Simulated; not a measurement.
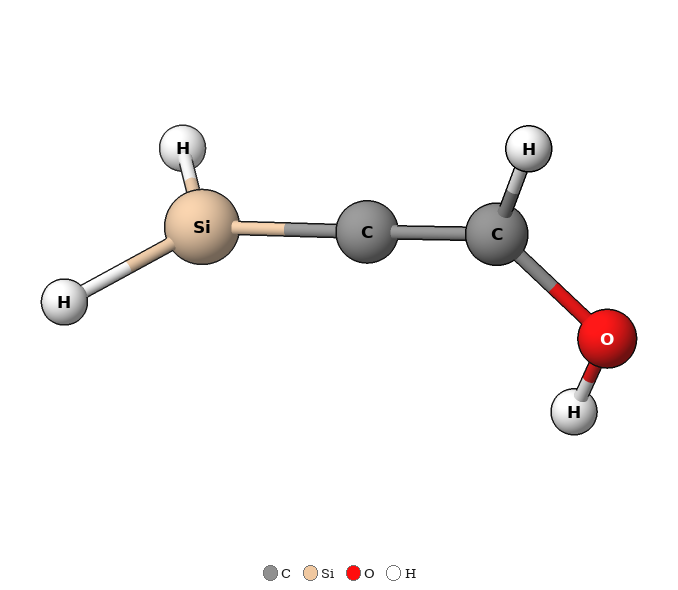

Computed geometry: PBE0-D4/def2-TZVP optimisation. No frequency run is at hand to confirm it as a minimum. Method: RKS PBE0-D4/def2-TZVPP.

Q: Estimate the HOMO energy (Kohn–Sham orbital).

A: −6.60 eV.

Q: What is the dispersion correction?

A: −11.8 kJ/mol.

Q: Estimate the HOMO–LUMO gap.

A: 5.25 eV.

The PBE0-D4/def2-TZVPP run behind this (8 atoms in its input) took 2.8 s of wall time on 2 threads of Arm Neoverse V2. The host was shared with other jobs. The program was a development build.
